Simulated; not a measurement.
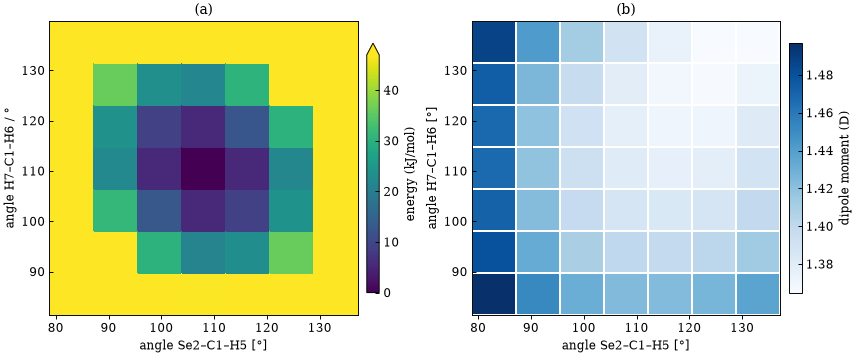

CH4FInSe, SMILES C[Se][InH][F]. 
- The first coordinate is: angle Se2–C1–H5; the second: angle H7–C1–H6.
- Nothing is relaxed (all other coordinates rigid).
- Grid: 7 × 7 points.
- Points are written as (first, second).
- Energies: kJ/mol, counted from the lowest grid point.
- Method: RKS PBE-D4/def2-SVP.

Panel (a) is the energy; panel (b) is the computed dipole moment, in D.

In the figure: one coloured cell a grid point, one colour for all values above the top of the scale.

**How does the dipole moment vary over the map, and what is it at the lowest grid point?**

Leaving out the highest fifth of the energies, it runs from 1.37 D at (124.7°, 127.2°) to 1.47 D at (83.0°, 118.9°). At the lowest grid point, (108.0°, 110.6°), it is 1.38 D.

The run behind this (8 atoms in its input) took 11 min of wall time on one thread of Arm Neoverse V2. The host was shared with other jobs. The program was a development build.
